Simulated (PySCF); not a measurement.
**C₄H₁₂OSi (SiH2Me(OiPr)): density, localisation and related maps**

Input file:

```
{"job": {"kind": "nmr", "xc": "PBE0", "basis": "pcSseg-1"}, "charge": 0, "multiplicity": 1}
Si     0.327839     1.597922     0.410561
H      0.463703     1.635540     1.902752
H      1.702401     1.744627    -0.174110
C     -0.810381     2.958826    -0.160252
H     -1.816012     2.821926     0.265590
H     -0.897243     2.959862    -1.257117
H     -0.431407     3.941689     0.160724
O     -0.326498     0.154342    -0.104301
C      0.362364    -1.073165    -0.237271
C     -0.417454    -1.935044    -1.210443
C      0.538995    -1.738052     1.117839
H      1.367189    -0.879344    -0.666818
H     -1.422806    -2.139472    -0.810787
H      0.092141    -2.894210    -1.386424
H     -0.531395    -1.415587    -2.172735
H      1.125228    -1.102751     1.799727
H     -0.443940    -1.918111     1.580446
H      1.060966    -2.702059     1.020359
```

Run with:

```sh
OMP_NUM_THREADS=1 python probes_run.py task.json out
```

Geometry: PBE0-D3(BJ)/def2-SVP.

Theory: PySCF 2.14.0, PBE0/pcSseg-1, SCF density, gas phase, non-relativistic.

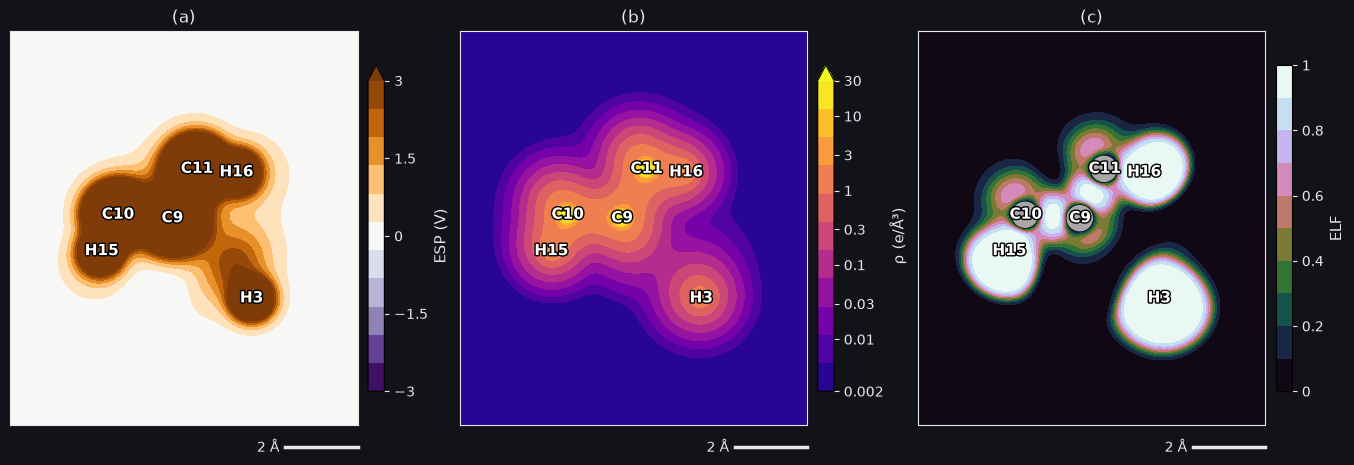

Figure 1. (a) electrostatic potential; (b) electron density; (c) ELF on the plane of atoms C9, C11 and H16. Grey discs cover the atomic cores in the ELF map.

Q: Describe what can be read from this map.

A: The plane passes through H and C nuclei. C–C (1.52 Å): ρ at the midpoint is about 1.7 e/Å³; the ELF peaks at about 0.95 between the atoms (a shared electron pair). C–H (1.10 Å): the density is about 1.9 e/Å³ at the midpoint; the ELF climbs to about 1 towards the hydrogen, as it does in any bond to H: an ordinary covalent bond to hydrogen. The potential has no marked negative region in this plane.

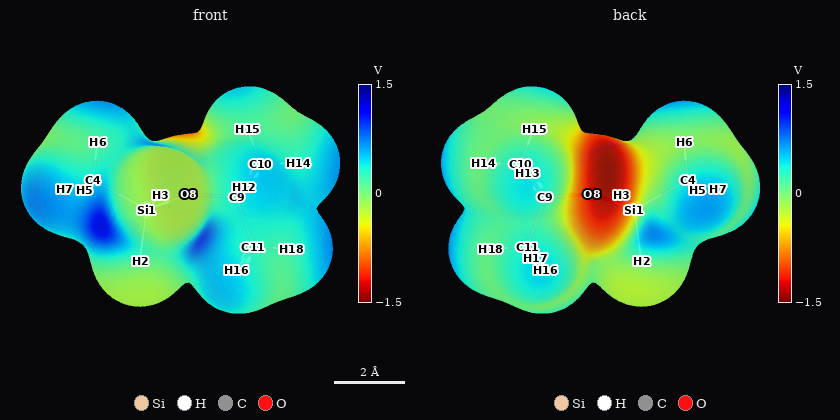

Figure 2. The electrostatic potential painted on the density surface at 0.002 e/bohr³, seen from the front and from behind; red is negative and blue positive.

Q: Which sites attract a positive test charge, and which a negative one?

A: A positive charge is drawn to the negative regions and a negative charge to the positive ones. The most negative region (about −1.4 V) lies over O8, the most positive (about +1.1 V) over Si1. O8 is a likely acceptor of a hydrogen bond.

Cost: the PBE0/pcSseg-1 NMR shielding run behind this (18 atoms in its input) took 31 s of wall time on one thread of Arm Neoverse V1, with a peak memory of 1 GiB. The host was shared, so the time is rough.
